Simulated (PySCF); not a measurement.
# C8H9N: what the fields show

```xyz
18

C    -2.6223    1.1324   -0.1927
C    -1.8806    0.0716   -0.3742
C    -1.5827   -1.3243   -0.0489
C    -0.7058   -0.5417   -1.0147
N     0.5996   -0.1574   -0.5986
C     1.0947    1.1095   -0.6149
C     2.3812    1.0796   -0.1534
C     2.6783   -0.2621    0.1570
C     1.5618   -0.9975   -0.1294
H    -2.4119    2.0653   -0.6902
H    -3.4780    1.1163    0.4632
H    -1.1768   -1.5393    0.9299
H    -2.2094   -2.1107   -0.4441
H    -0.7745   -0.7970   -2.0713
H     0.4935    1.9297   -0.9538
H     3.0390    1.9200   -0.0474
H     3.6048   -0.6373    0.5456
H     1.3805   -2.0508   -0.0385
```

Geometry: GFN2-xTB.

These are results of PBE0/pcSseg-1, SCF density, gas phase, non-relativistic (PySCF), not measurements.

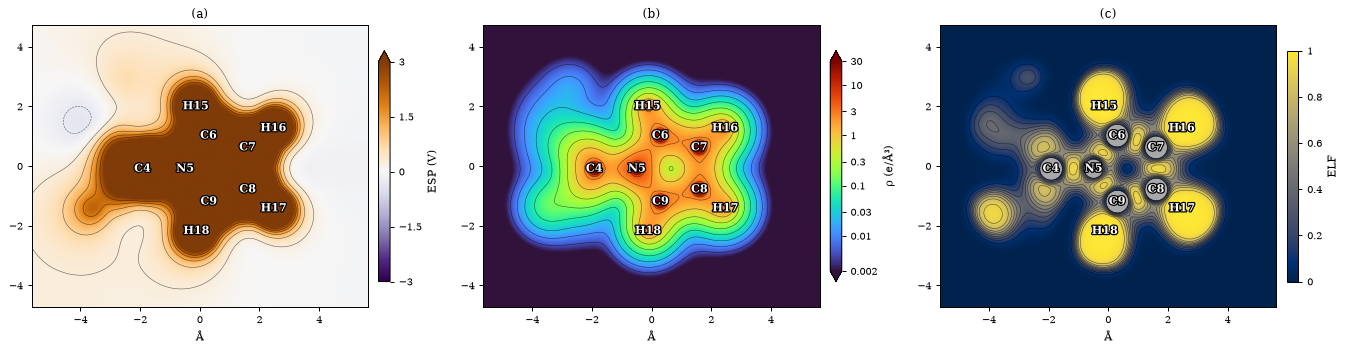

Figure 1. (a) molecular electrostatic potential; (b) total electron density; (c) electron localisation function on the plane of atoms C7, C8 and C9. Grey discs cover the atomic cores in the ELF map.

Q: Describe what can be read from this map.

A:
- Atoms in the plane: C, N and H.
- C–N (1.36 Å): ρ is about 2.3 e/Å³ halfway; the ELF peaks at about 0.90 between the atoms, as expected for a covalent bond.
- C–H (1.07 Å): ρ is about 2.1 e/Å³ halfway; the ELF climbs to about 1 towards the hydrogen, as it does in any bond to H (a covalent bond by its length).
- C–C (1.37 Å): ρ is about 2.2 e/Å³ halfway; the ELF peaks at about 0.95 between the atoms, as expected for localised, covalent bonding.
- C–C (1.41 Å): ρ at the midpoint is about 2 e/Å³; the ELF peaks at about 0.95 between the atoms; localised, covalent bonding.
- C–N (1.42 Å): ρ is about 2 e/Å³ halfway; the ELF peaks at about 0.95 between the atoms; a covalent bond.
- In this plane, outside the dense part of the molecule, the potential is most negative (−0.4 V) near C1, which lies off the plane.

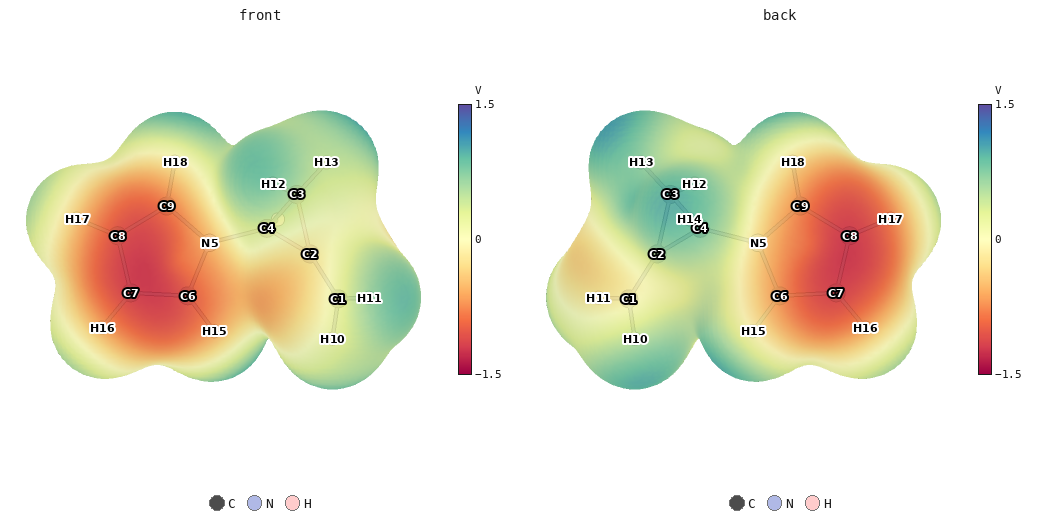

Figure 2. The electrostatic potential painted on the density surface at 0.002 e/bohr³, seen from the front and from behind; the colour scale runs from red (negative) to blue (positive).

Q: Which sites attract a positive test charge, and which a negative one?

A: A positive charge is drawn to the negative regions and a negative charge to the positive ones. The most negative region (about −1.2 V, or −28 kcal/mol for a unit charge) lies over the π face of C7 and C8, the most positive (about +1.0 V, or +23 kcal/mol for a unit charge) over H13 and H14.

Q: How polar is the molecule by this calculation?

A: Its dipole moment is 2.14 D.

The PBE0/pcSseg-1 NMR shielding run behind this (18 atoms in its input) took 60 s of wall time on one thread of Arm Neoverse N1, with a peak memory of 0.86 GiB. The host was shared with other jobs, which can slow a run.
